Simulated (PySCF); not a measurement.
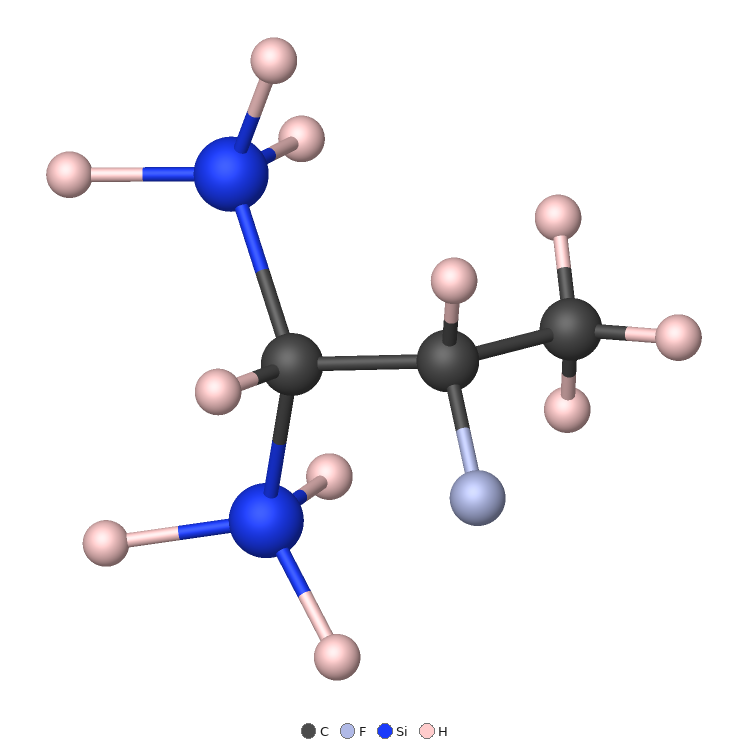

The picture comes from a calculation with PySCF.

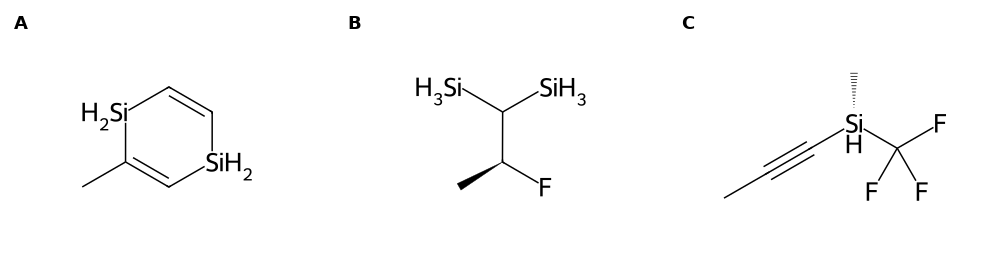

The first picture shows one of the molecules drawn in the second. Which?

B, `C[C@H](F)C([SiH3])[SiH3]`.

Run times: 3 timed runs behind this (inputs of 16 to 17 atoms) took 41 to 60 s of wall time each, on one thread (processor not recorded).
